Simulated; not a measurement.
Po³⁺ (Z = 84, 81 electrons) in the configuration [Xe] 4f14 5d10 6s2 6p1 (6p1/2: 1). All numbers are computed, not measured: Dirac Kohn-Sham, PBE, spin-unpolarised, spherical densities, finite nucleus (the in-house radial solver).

```
Z 84
configuration [Hg] 6p1 7s0 5f0
relativity Dirac
functional pbe,pbe
spin unpolarised
j_filling energy
nucleus finite rms 5.5628 fm
c 137.035999084
```

Wanted: the radial probability densities P² (large components) of 5d3/2 and 6p1/2, each times its occupation.

5d3/2: outer maximum at 0.981 bohr, ⟨r⟩ = 1.14 bohr, 2 nodes, eigenvalue −63.6 eV; 6p1/2: outer maximum at 1.97 bohr, ⟨r⟩ = 2.21 bohr, 4 nodes, eigenvalue −32.4 eV.

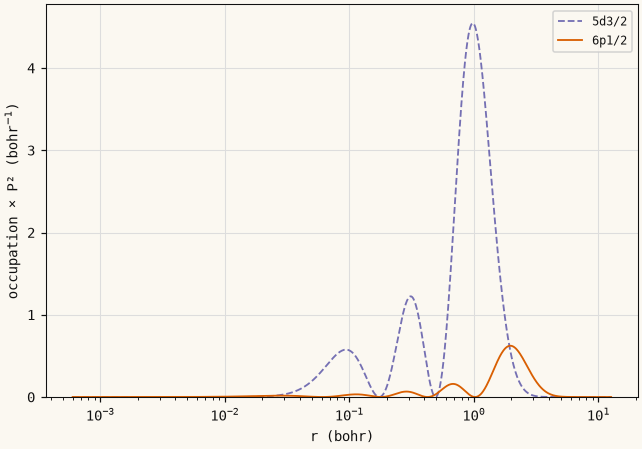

The run behind this took 0.17 s on one thread (processor not recorded).
